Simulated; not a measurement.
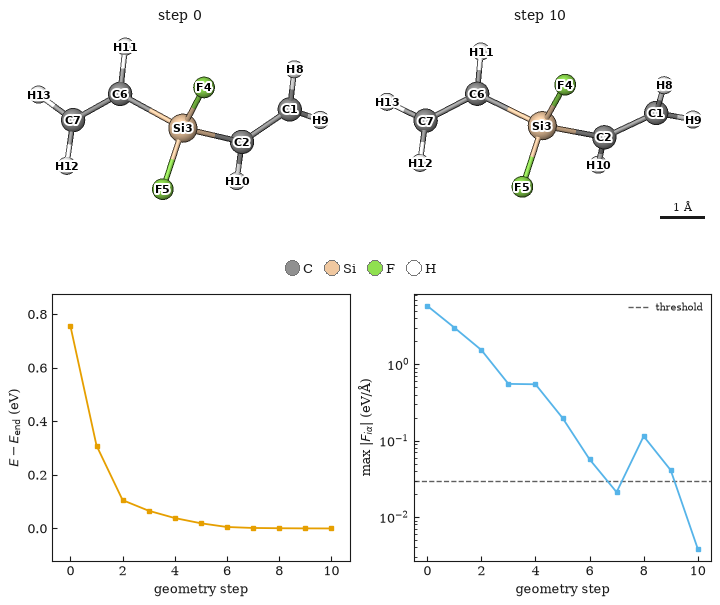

First and last geometry of a relaxation of C4H6F2Si (coarse preliminary run), with the history of the run. A ball-and-stick model, seen face on.

The start comes from a force field.

Theory: RKS PBE-D4/def2-SVP.

Input file:
```yaml
crystal:
  periodic: [false, false, false]
  atoms:
    - {symbol: C, position_ang: [-0.104300, -2.500700, 0.668200]}
    - {symbol: C, position_ang: [0.138600, -1.508500, -0.243000]}
    - {symbol: Si, position_ang: [-0.778300, 0.074400, -0.536300]}
    - {symbol: F, position_ang: [-2.179300, -0.070000, -0.009300]}
    - {symbol: F, position_ang: [-0.733600, 0.379500, -2.110200]}
    - {symbol: C, position_ang: [0.031700, 1.488800, 0.367100]}
    - {symbol: C, position_ang: [0.936100, 2.363000, -0.116500]}
    - {symbol: H, position_ang: [-0.958900, -2.354700, 1.329700]}
    - {symbol: H, position_ang: [0.453400, -3.340600, 0.768600]}
    - {symbol: H, position_ang: [0.991100, -1.635700, -0.882700]}
    - {symbol: H, position_ang: [-0.302100, 1.548800, 1.421200]}
    - {symbol: H, position_ang: [1.274600, 2.338200, -1.134300]}
    - {symbol: H, position_ang: [1.251500, 3.182900, 0.492300]}
basis:
  gaussian: {orbitals: def2-SVP}
hamiltonian: {xc: pbe, dispersion: d4}
relax: {f_tol: 0.03, max_steps: 200}
```

Run as
```bash
dft run in.yaml --threads 4 --pin off --events-out ev --progress --plain --max-ram 11315MiB
```

Q: What do the curves and the structures tell?

A: It converged. Over 10 geometry steps the energy falls by 0.756 eV. Largest force component: 5.8 eV/Å at the start, 0.0039 eV/Å at the end. The forces were under the threshold at step 7 (counted from 0), but the run went on from there. The largest move after the best rigid fit is that of H12, 0.74 Å. Largest moves by element: H 0.74 Å, C 0.34 Å, Si 0.30 Å, F 0.22 Å. Near-neighbour distances that change, for instance: Si3–F4 1.504 → 1.637 Å, C1–H9 1.013 → 1.104 Å, Si3–F5 1.604 → 1.638 Å, C2–H10 1.073 → 1.106 Å. Among the angles between lasting bonds that change: C1–C2–Si3 129.6° → 122.2°, Si3–C6–H11 111.8° → 118.9°, F4–Si3–F5 112.8° → 106.7°. Among other motions, groups turn about Si3–C6 by about 25°, C2–Si3 by about 25°.

Time and hardware: the run behind this (13 atoms in its input) took 15 s on 4 threads of Arm Neoverse V2. The host was shared, and the program was a development build.
